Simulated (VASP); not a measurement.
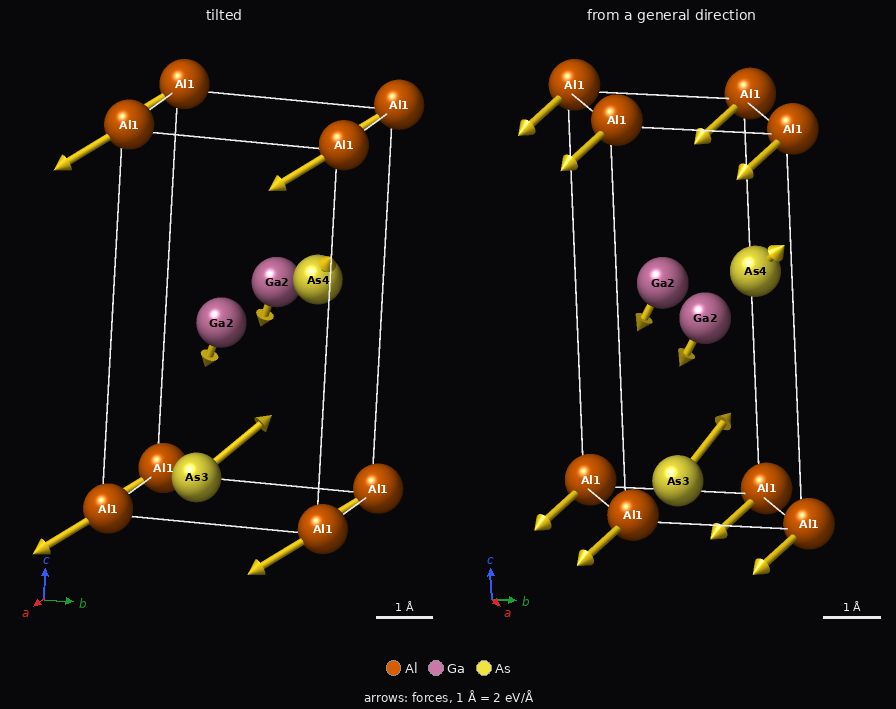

Shown here is a spheres-only view of the crystal, taken slightly off an axis and from a general direction. One cell (the run's own, in a reduced setting) is framed, with atoms on its boundary repeated. The arrows are the computed forces on the atoms.

System: AlGaAs2. Computational set-up: DFT, PBEsol, plane waves, PAW (VASP), a basis cut at 520 eV, k-points about 0.31 Å⁻¹ apart, Fermi-Dirac smearing of 0.02 eV.

### Would an optimiser stop at this geometry?

No. The atoms still feel forces of up to about 2.8 eV/Å, far above a usual threshold of 0.01 to 0.03 eV/Å.

### Give the mean magnitude of the force by element.

Mean magnitudes: about Al 2.5 eV/Å, Ga 1.2 eV/Å, As 1.9 eV/Å.

The starting point was a structure type filled with these elements by a generator (whether the compound takes this form wasn't checked). Earlier steps of the study may have refined or changed the cell and positions. It went into a calculation with VASP.

Timing: the PBEsol single point behind this (4 atoms in its input) took 4.7 min on one MPI rank of Intel Xeon 6975P-C. The command was `mpirun -np 1 vasp_std`. The host was shared, so the time is rough.
